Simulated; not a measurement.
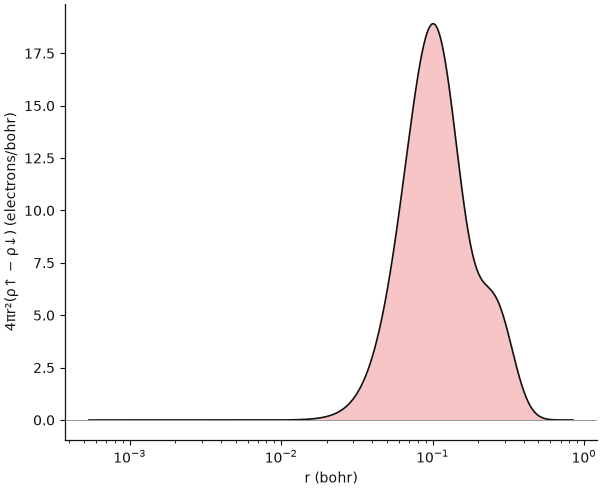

System: the neptunium ion Np⁷²⁺, configuration [Ar] 3d2 4d1 (high spin). Method: scalar-relativistic Kohn-Sham, r2SCAN, spin-polarised, spherical densities, finite nucleus; computed with the in-house radial solver.

The plot shows the radial spin density.

Q: Describe it and give its main numbers.

Answer: The curve integrates to 3 unpaired electrons, held by 3d (+2) and 4d (+1). Its largest value, 18.9 electrons/bohr, lies near r = 0.10 bohr. Regions of the opposite sign are negligible.

Run time: the run behind this took 0.16 s on one thread (processor not recorded).
